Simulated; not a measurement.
# Al4H: what a guessed cell relaxes into, part 2 of 2

Where does this trial cell of Al4H go when cell and atoms are let free?

DFT PBE, scalar-relativistic, plane waves, PAW.

**4. Final relaxation**

The end of the coarse run is made exact in the group found at a tolerance of 0.06 Å and reduced to its primitive cell.

Input file input.yaml:

```yaml
crystal:
  lattice:
    - [2.6432845678, 1.5261010568, 4.4425908142]
    - [-2.6432845678, 1.5261010568, 4.4425908142]
    - [0.0, -3.0522021135, 4.4425908142]
  atoms:
    - { symbol: Al, position: [0.5, 0.5, 0.0] }
    - { symbol: Al, position: [0.0, 0.5, 0.5] }
    - { symbol: Al, position: [0.5, 0.0, 0.5] }
    - { symbol: Al, position: [0.5, 0.5, 0.5] }
    - { symbol: H, position: [0.0, 0.0, 0.0] }
basis:
  ecutwfc: 420
kpoints:
  mp_grid: { grid: [9, 9, 9] }
hamiltonian:
  xc: pbe
scf:
  occupations: { method: gaussian, width: 0.1 }
output:
  forces: true
  stress: true
  eigenvalues: true
  write_density: true
  write_potential: true
  elf: true
  volumetric_format: npy
relax:
  adjacent_minimum: "off"
  f_tol: 0.01
  max_steps: 80
  cell: { stress_tol: 0.05 }
```

Command:

```bash
> dft run input.yaml --threads 1 --pin off --max-ram 2048MiB --backend cpu --events-out ev --progress --plain --runs-dir out
```

Log:

```text
Warning: RAYON_NUM_THREADS=1 ignored (pool sized by the plan → 1); use --threads N
Engine: dft, x86_64-unknown-linux-gnu
Pseudopotentials: kind: paw
Pseudopotential: Al, paw, valence charge 3, recommended cutoff 420 eV (normal), Al.paw
Pseudopotential: H, paw, valence charge 1, recommended cutoff 420 eV (normal), H.paw
Functional definition: PBE
  parameter kappa = 0.804
  parameter beta = 0.06672455060314922
  exchange = pbe_x(kappa = kappa, mu = beta*pi^2/3)
  correlation = pbe_c(beta = beta)
Crystal: 5 atoms, lattice volume = 107.526 Å³
Basis set: ecut = 420 eV, 2103 PW (Γ), exchange–correlation on 80×80×80 points (8 copies of the dense FFT grid, shifted against one another)
Bands: 12, of which v1, the nominal top of the filled ones, is band 7 counted from 1 (6 counted from 0)
Symmetry: 12 space group operations
Space group: R-3m (ITA 166), of the structure as read, at distance tolerance 4.8e-5 Å
k-points: 85 of 729
Non-local potential: Al, projectors of the file, l = 0: 2, l = 1: 2, l = 2: 1
Non-local potential: H, projectors of the file, l = 0: 2, l = 1: 1
PAW form: soft (Blöchl's): semilocal exchange-correlation on the pseudo side does not see the compensation charge
PAW one-centre angular grid: Al, 110 points (default); XC on 64 Gauss nodes
PAW one-centre angular grid: H, 110 points (default); XC on 64 Gauss nodes
Initial density: superposition of atomic densities (neutral atoms: chi_scale 0, normalization atom), corrected by the library's trained network
Initial wavefunctions: pseudopotential atomic-orbital guess
Functional: x = pbe(κ = 0.804, μ = 0.2195149727645171), c = pbe(β = 0.06672455060314922)
SCF iter   1: F=—  HF=-2162.328131 eV  |F-HF|=—  |Δ(HF+E_count)|=         —  Δρ=1.20e-3  dr2=1.81e-3  ethr=1.77e-3  ⟨swp⟩=7.0  Hψ=7640  notcnv=0
preconditioner: auto → Kerker (q_TF=auto, 1.919 Å⁻¹)  [metal: Δε(μ)=0.016 eV  Ē_g=6.194 eV  σ=0.100 eV  W_gap=0.09  n_scr=14 (ndim 8)  ℏωp=12.9 eV  f_vac=0.000  D(μ)=1.93/eV (n_scr^D=14)]
SCF iter   2: F=—  HF=-2162.329278 eV  |F-HF|=—  |Δ(HF+E_count)|=   1.15e-3  Δρ=7.10e-4  dr2=5.81e-4  ethr=1.39e-5  ⟨swp⟩=2.2  Hψ=2158  notcnv=0
SCF iter   3: F=—  HF=-2162.330112 eV  |F-HF|=—  |Δ(HF+E_count)|=   8.34e-4  Δρ=1.71e-4  dr2=7.08e-5  ethr=4.47e-6  ⟨swp⟩=2.2  Hψ=1405  notcnv=0
SCF iter   4: F=—  HF=-2162.330166 eV  |F-HF|=—  |Δ(HF+E_count)|=   5.35e-5  Δρ=6.12e-5  dr2=1.27e-5  ethr=5.45e-7  ⟨swp⟩=2.2  Hψ=1477  notcnv=0
SCF iter   5: F=—  HF=-2162.330177 eV  |F-HF|=—  |Δ(HF+E_count)|=   1.14e-5  Δρ=1.92e-5  dr2=9.54e-7  ethr=9.80e-8  ⟨swp⟩=2.1  Hψ=1511  notcnv=0
SCF iter   6: F=-2162.330178 eV  HF=-2162.330178 eV  |F-HF|=8.88e-9  |Δ(HF+E_count)|=   5.53e-7  Δρ=4.98e-6  dr2=4.20e-8  ethr=7.69e-10  ⟨swp⟩=10.2  Hψ=7809  notcnv=0
SCF 1 converged in 6 iterations: F = -2162.330178 eV  dr2 = 4.20e-8
relax step   1: F+E_penalty+E_count = -2162.33017751 eV  Δ(F+E_penalty+E_count) = +0.000e0 eV  max|allowed force component| = 8.046e-31 eV/Å  Δτ_max = 0.0000 Å  P = +0.187 GPa  Ω = 107.526 Å³  (6 SCF iters, dr2 threshold 1.00e-7 eV, accepted)
Crystal: 5 atoms, lattice volume = 107.865 Å³
Initial density: handed on by an earlier stage of this run
Initial wavefunctions: those handed on with the density
iter 1 solved again at ethr=1.82e-6 eV; its pass at ethr=3.10e-3 eV (dr2=2.36e-4 eV) is discarded
SCF iter   1: F=—  HF=-2162.331029 eV  |F-HF|=—  |Δ(HF+E_count)|=         —  Δρ=3.02e-4  dr2=2.68e-4  ethr=1.82e-6  ⟨swp⟩=2.6  Hψ=7687  notcnv=0
preconditioner: auto → Kerker (q_TF=auto, 1.918 Å⁻¹)  [metal: Δε(μ)=0.023 eV  Ē_g=6.180 eV  σ=0.100 eV  W_gap=0.13  n_scr=14 (ndim 8)  ℏωp=12.9 eV  f_vac=0.000  D(μ)=1.91/eV (n_scr^D=14)]
SCF iter   2: F=—  HF=-2162.330934 eV  |F-HF|=—  |Δ(HF+E_count)|=   9.54e-5  Δρ=1.52e-4  dr2=7.05e-5  ethr=1.82e-6  ⟨swp⟩=1.0  Hψ=1020  notcnv=0
SCF iter   3: F=—  HF=-2162.330916 eV  |F-HF|=—  |Δ(HF+E_count)|=   1.81e-5  Δρ=2.51e-5  dr2=1.72e-6  ethr=5.42e-7  ⟨swp⟩=2.3  Hψ=1532  notcnv=0
SCF iter   4: F=—  HF=-2162.330916 eV  |F-HF|=—  |Δ(HF+E_count)|=   3.66e-7  Δρ=1.03e-5  dr2=3.44e-7  ethr=2.19e-9  ⟨swp⟩=10.1  Hψ=7750  notcnv=0
SCF iter   5: F=-2162.330917 eV  HF=-2162.330917 eV  |F-HF|=2.83e-8  |Δ(HF+E_count)|=   2.31e-7  Δρ=3.32e-6  dr2=2.76e-8  ethr=2.19e-9  ⟨swp⟩=9.3  Hψ=6143  notcnv=0
SCF 2 converged in 5 iterations: F = -2162.330917 eV  dr2 = 2.76e-8
relax step   2: F+E_penalty+E_count = -2162.33091660 eV  Δ(F+E_penalty+E_count) = -7.391e-4 eV  max|allowed force component| = 1.064e-30 eV/Å  Δτ_max = 0.0000 Å  P = +0.037 GPa  Ω = 107.865 Å³  energy of the carried Pulay correction = -8.967e-5 eV  (5 SCF iters, dr2 threshold 2.85e-7 eV, accepted)
Crystal: 5 atoms, lattice volume = 107.915 Å³
iter 1 solved again at ethr=6.98e-7 eV; its pass at ethr=3.10e-3 eV (dr2=9.08e-5 eV) is discarded
SCF iter   1: F=—  HF=-2162.331093 eV  |F-HF|=—  |Δ(HF+E_count)|=         —  Δρ=1.85e-4  dr2=1.04e-4  ethr=6.98e-7  ⟨swp⟩=2.6  Hψ=7652  notcnv=0
preconditioner: auto → Kerker (q_TF=auto, 1.917 Å⁻¹)  [metal: Δε(μ)=0.026 eV  Ē_g=6.177 eV  σ=0.100 eV  W_gap=0.14  n_scr=14 (ndim 8)  ℏωp=12.9 eV  f_vac=0.000  D(μ)=1.88/eV (n_scr^D=14)]
SCF iter   2: F=—  HF=-2162.331069 eV  |F-HF|=—  |Δ(HF+E_count)|=   2.34e-5  Δρ=9.33e-5  dr2=2.68e-5  ethr=6.98e-7  ⟨swp⟩=1.0  Hψ=1020  notcnv=0
SCF iter   3: F=—  HF=-2162.331030 eV  |F-HF|=—  |Δ(HF+E_count)|=   3.92e-5  Δρ=1.21e-5  dr2=2.92e-7  ethr=2.06e-7  ⟨swp⟩=2.5  Hψ=1534  notcnv=0
SCF iter   4: F=—  HF=-2162.331030 eV  |F-HF|=—  |Δ(HF+E_count)|=   2.34e-7  Δρ=4.49e-6  dr2=6.31e-8  ethr=1.77e-10  ⟨swp⟩=9.1  Hψ=7270  notcnv=0
SCF iter   5: F=-2162.331030 eV  HF=-2162.331030 eV  |F-HF|=5.51e-9  |Δ(HF+E_count)|=   2.98e-8  Δρ=1.61e-6  dr2=7.42e-9  ethr=1.77e-10  ⟨swp⟩=7.9  Hψ=5064  notcnv=0
SCF 3 converged in 5 iterations: F = -2162.331030 eV  dr2 = 7.42e-9
relax step   3: F+E_penalty+E_count = -2162.33103021 eV  Δ(F+E_penalty+E_count) = -1.136e-4 eV  max|allowed force component| = 1.210e-30 eV/Å  Δτ_max = 0.0000 Å  P = +0.007 GPa  Ω = 107.915 Å³  energy of the carried Pulay correction = -9.744e-5 eV  (5 SCF iters, dr2 threshold 2.30e-8 eV, accepted)
Basis set: ecut = 420 eV, 2103 PW (Γ), exchange–correlation on 72×72×72 points (8 copies of the dense FFT grid, shifted against one another)
Initial wavefunctions: pseudopotential atomic-orbital guess (no wavefunctions were taken with the density)
iter 1 solved again at ethr=2.96e-7 eV; its pass at ethr=3.10e-3 eV (dr2=3.84e-5 eV) is discarded
SCF iter   1: F=—  HF=-2162.331089 eV  |F-HF|=—  |Δ(HF+E_count)|=         —  Δρ=2.05e-5  dr2=1.77e-8  ethr=2.96e-7  ⟨swp⟩=2.9  Hψ=10423  notcnv=0
eigensolver tolerance schedule: the retry pair's looser diagonalisation over-reported the residual by 2175.49 of it (diagonalisation noise at 0.26 of the residual, at the tolerance the schedule requests for it); recorded, not acted on — ethr = c·dr2/N_el stays at c = 1.0e-1
SCF iter   2: F=—  HF=-2162.331128 eV  |F-HF|=—  |Δ(HF+E_count)|=   3.99e-5  Δρ=1.05e-5  dr2=7.85e-9  ethr=1.36e-10  ⟨swp⟩=3.0  Hψ=1810  notcnv=0
SCF iter   3: F=—  HF=-2162.331132 eV  |F-HF|=—  |Δ(HF+E_count)|=   3.18e-6  Δρ=6.99e-7  dr2=1.03e-9  ethr=6.04e-11  ⟨swp⟩=2.1  Hψ=1479  notcnv=0
SCF iter   4: F=—  HF=-2162.331132 eV  |F-HF|=—  |Δ(HF+E_count)|=  7.63e-10  Δρ=3.30e-7  dr2=3.09e-10  ethr=7.95e-12  ⟨swp⟩=2.5  Hψ=1486  notcnv=0
SCF iter   5: F=-2162.331132 eV  HF=-2162.331132 eV  |F-HF|=6.91e-11  |Δ(HF+E_count)|=  5.70e-10  Δρ=1.15e-7  dr2=2.24e-11  ethr=1.00e-12  ⟨swp⟩=5.0  Hψ=5226  notcnv=0
SCF 4 converged in 5 iterations: F = -2162.331132 eV  dr2 = 2.24e-11
relax step   4: F+E_penalty+E_count = -2162.33113165 eV  Δ(F+E_penalty+E_count) = -1.014e-4 eV  max|allowed force component| = 4.957e-30 eV/Å  Δτ_max = 0.0000 Å  P = +0.009 GPa  Ω = 107.915 Å³  stress off target by 8.92e-3 GPa  SCF on the basis re-selected at this cell (its energy is not comparable with the rows above)  (5 SCF iters)
basis re-selected at this cell: Δ(F+E_penalty+E_count) = -1.014e-4 eV, ΔP = +0.002 GPa vs the last step (what re-selecting the basis moved, of the pressure what is left beyond the Pulay correction that the steps carried, after the strain that the cell walked since its last selection, with what the two solves' SCF thresholds leave and, on support functions, any second-order correction that the steps lacked; it is no measure of the basis error at this ecutwfc). The dense FFT grid was sized anew with the basis: this SCF ran on 36×36×36 points, the steps before it on 40×40×40, so part of this shift can come from that change (see relax.cell in the input reference). This SCF's stress stands 8.92e-3 GPa from its target on what of the cell is left free (relax.cell.stress_tol is 5.00e-2 GPa) and its largest allowed force component is 4.96e-30 eV/Å (relax.f_tol is 1.00e-2 eV/Å): within both
SCF converged after 5 iterations
Free energy (F): -2162.331132 eV
Harris-Foulkes:  -2162.331132 eV  (|F-HF|=6.91e-11)
Internal energy: -2162.321729 eV  (E = F + TS)
E sigma→0 (E₀):  -2162.326430 eV
Entropy (-TS):   -0.009403 eV (-1.881 meV/atom)
Fermi energy:    3.261526 eV
--- Per-component energies (eV) ---
  E_band       = -5.984376
  E_kinetic    = 94.590695
  E_local      = -54.541738  (includes V_loc(G=0)·N_el)
  E_nonlocal   = 44.996631
  E_hartree    = 21.864635
  E_xc         = -161.926929
  E_vxc        = -119.352411  (∫ρ·V_xc dr)
  E_paw        = -1870.002368  (= ΣΔE_a)
  E_vpaw       = -15.405932  (= ΣTr[D̂ρ^β])
  E_aug_tail   = -0.000924  (compensation charges beyond the density's cutoff)
  E_ewald      = -237.301732
  E_smearing   = -0.009403  (= −TS)
  E_closure    = 0.000000  (closes the sum)
  Σ components = -2162.331132   (vs F -2162.331132, Δ=0.00e0)
--- Forces (eV/Å), atoms counted from 1 ---
  atom   1  Al    -0.00000000    -0.00000000    -0.00000000
  atom   2  Al    -0.00000000    -0.00000000    -0.00000000
  atom   3  Al    -0.00000000     0.00000000    -0.00000000
  atom   4  Al    -0.00000000     0.00000000    -0.00000000
  atom   5  H      0.00000000     0.00000000     0.00000000
  max |Σ_I F_I| component: 1.73e-29 eV/Å
--- Stress (GPa, compression-positive) ---
        0.008369       0.000000      -0.000000
        0.000000       0.008369       0.000000
       -0.000000       0.000000       0.008923
  P = ⅓ Tr σ = 0.0086 GPa (0.086 kbar)
--- Band table (eV; the first three rows and the last of 85) ---
  k-point 0: bands = ["-5.8801", "-0.6773", "0.8147", "2.0486", "2.0486", "2.1149", "2.2115", "2.2115", "2.6950", "4.6043", "4.6043", "6.2146"]
  k-point 1: bands = ["-5.7983", "-0.9599", "0.4916", "1.4561", "1.6460", "2.3991", "2.6059", "2.6528", "3.2377", "4.5545", "4.7272", "6.5591"]
  k-point 2: bands = ["-5.5589", "-1.6869", "0.0225", "1.1509", "1.2790", "2.4268", "2.9875", "3.0330", "4.1432", "4.6965", "5.5842", "6.8070"]
  k-point 84: bands = ["-4.9691", "-2.9480", "-0.0572", "0.9237", "0.9348", "1.6944", "2.9244", "3.4137", "5.4008", "6.2067", "6.9075", "7.5441"]
--- Relaxed structure (3 steps of the walk, 3 accepted, 1 SCFs on fresh bases) ---
  F+E_penalty+E_count = -2162.33113165 eV   max|allowed force component| = 4.957e-30 eV/Å   (the final SCF, on the basis selected at the relaxed cell)
  cell:  # Å, volume = 107.9154 Å³
    - [2.652821097012114, 1.5316069744884693, 4.426666555329263]
    - [-2.652821097012114, 1.5316069744884693, 4.426666555329263]
    - [2.549017884118579e-34, -3.063213948927118, 4.426666555346499]
  atoms:
    - { symbol: Al, position: [0.49999999999999994, 0.49999999999999994, 1.1102230246251565e-16] }
    - { symbol: Al, position: [-1.1102230246251565e-16, 0.4999999999999999, 0.5] }
    - { symbol: Al, position: [0.4999999999999999, -1.1102230246251565e-16, 0.5] }
    - { symbol: Al, position: [0.4999999999999999, 0.4999999999999999, 0.5] }
    - { symbol: H, position: [1.9528100420360315e-35, -3.162656266784981e-35, -2.65566290171373e-35] }
```

Run time: 17 s. Hardware: 1 thread of Intel Xeon Platinum 8559C (Emerald Rapids), shared host; peak memory 0.56 GiB.

Relaxation path:

```
step  energy from step 1 (eV/cell)  largest force component (eV/Å)  pressure (GPa)  volume (Å³)
   1                        0.0000                          0.0000            0.19       107.53
   2                       -0.0007                          0.0000            0.04       107.86
   3                       -0.0009                          0.0000            0.01       107.92
   4                       -0.0010                          0.0000            0.01       107.92
```

Step 1 is the start. Step 4 repeats the geometry before it on a plane-wave basis chosen anew for that cell, so its energy need not be comparable with the rows above.

Lengths and angles in the start's conventional setting:

|  | before | after | change |
| --- | --- | --- | --- |
| a (Å) | 5.287 | 5.306 | +0.4 % |
| b (Å) | 5.287 | 5.306 | +0.4 % |
| c (Å) | 13.328 | 13.280 | -0.4 % |
| volume (Å³/atom) | 21.51 | 21.58 | +0.4 % |
| shortest distance (Å) | 2.643 | 2.653 | +0.4 % |
| space group (0.01 Å) | R-3m | R-3m | same |

The run keeps the 12 symmetry operations of the start, so it could not have lowered the symmetry.

Axes a, b and c in the maps are those of this run's conventional cell (a, b, c = 5.306, 5.306, 13.280 Å).

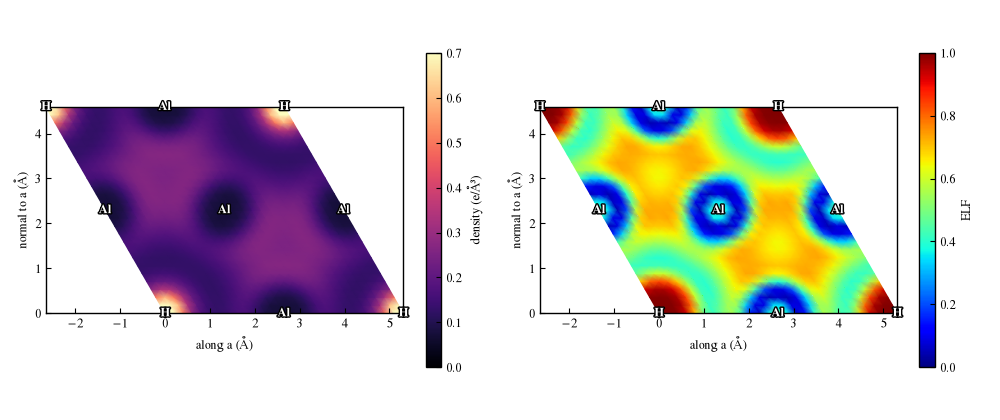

Density (left) and ELF (right) in a lattice plane of the grid's cell (edges 5.31 and 5.31 Å, at 0.000 of the third edge), which holds Al and H. Only atoms in the plane are labelled; the density scale stops at 0.70 e/Å³. Both are smooth fields of the valence electrons: close to the nuclei they are not physical.

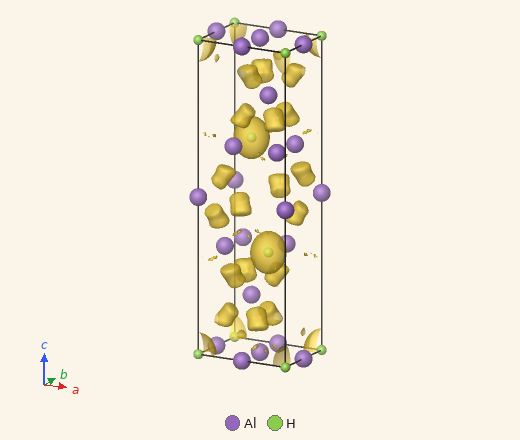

Surface of ELF = 0.76, drawn in one cell.

The highest ELF values outside the cores: 1.00 at H; 0.82 on the Al–Al line, 1.1 Å from Al; 0.76 beside Al, off the lines to its neighbours, 1.1 Å from Al.

**5. Changed: n_extra_bands 16, chi_scale 0.1**

input.yaml, as its differences from that of step 4:

```diff
@@ -19,10 +19,8 @@
   occupations: { method: gaussian, width: 0.1 }
+  n_extra_bands: 16
+  initial_density: { chi_scale: 0.1 }
 output:
   forces: true
+  eigenvalues: true
   stress: true
-  eigenvalues: true
-  write_density: true
-  write_potential: true
-  elf: true
-  volumetric_format: npy
 relax:
```

Command:

```bash
> dft run input.yaml --threads 1 --pin off --max-ram 2048MiB --backend cpu --events-out ev --progress --plain --runs-dir out
```

Log (excerpt; [...] marks lines left out):

```text
Warning: RAYON_NUM_THREADS=1 ignored (pool sized by the plan → 1); use --threads N
scf.n_extra_bands = 16 over 7 filled bands (N_el = 13.0): the run solves 23 bands
[...]
[... 4 set-up lines as earlier in the session ...]
[...]
Crystal: 5 atoms, lattice volume = 107.526 Å³
Basis set: ecut = 420 eV, 2103 PW (Γ), exchange–correlation on 80×80×80 points (8 copies of the dense FFT grid, shifted against one another)
Bands: 23, of which v1, the nominal top of the filled ones, is band 7 counted from 1 (6 counted from 0)
[... 2 set-up lines as earlier in the session ...]
k-points: 85 of 729
[...]
--- Stress (GPa, compression-positive) ---
        0.008550       0.000000      -0.000000
        0.000000       0.008550      -0.000000
        0.000000      -0.000000       0.009280
  P = ⅓ Tr σ = 0.0088 GPa (0.088 kbar)
--- Band table (eV; the first three rows and the last of 85) ---
[... band rows left out ...]
[...]
--- Relaxed structure (3 steps of the walk, 3 accepted, 1 SCFs on fresh bases) ---
  F+E_penalty+E_count = -2162.33113123 eV   max|allowed force component| = 1.315e-30 eV/Å   (the final SCF, on the basis selected at the relaxed cell)
  cell:  # Å, volume = 107.9147 Å³
    - [2.652818821893191, 1.5316056609479467, 4.426647720894003]
    - [-2.652818821893191, 1.5316056609479467, 4.426647720894003]
    - [1.874552846435044e-33, -3.063211321846073, 4.42664772091124]
  atoms:
    - { symbol: Al, position: [0.5, 0.5, -5.551115123125783e-17] }
    - { symbol: Al, position: [0.0, 0.5, 0.5] }
    - { symbol: Al, position: [0.5, 0.0, 0.5] }
    - { symbol: Al, position: [0.5000000000000001, 0.5000000000000001, 0.5] }
    - { symbol: H, position: [2.1048893673166815e-36, 2.153455368568729e-35, -4.549582643148354e-35] }
```

Wall time 21 s (1 thread of Intel Xeon Platinum 8559C (Emerald Rapids), shared host); peak memory 0.57 GiB.

```csv
run,ending,energy change,pressure (GPa),gap (eV),force (eV/Å),cycles,time
step 4,converged,0,0.0,0.00,0.00,-,17 s
variant,converged,0.0 meV/atom,0.0,0.00,0.00,-,21 s
```

The changed band count and start doesn't alter the result here (within 0.5 meV/atom).

**6. Summary of results**

The summary covers parts 1 to 2. Changes of volume or cell count from the first structure of part 1.

| quantity | value |
| --- | --- |
| symmetry at the end (tolerance 0.05 Å) | space group R-3m (No. 166) |
| conventional cell | a = 5.306 Å, b = 5.306 Å, c = 13.280 Å, α = 90.00°, β = 90.00°, γ = 120.00° |
| volume | 21.58 Å³/atom |
| energy over the elements (uncorrected; H, N, O, F and Cl as molecules) | +0.71 eV/atom |
| gap on the mesh | none (metal) |

The space group R-3m (No. 166) is kept, and the volume per atom grows by 49.5 % from the first guess. The formation energy is positive, so the separate elements lie lower. No finished test with a distortion of lower symmetry is shown, so the end may be a saddle point.
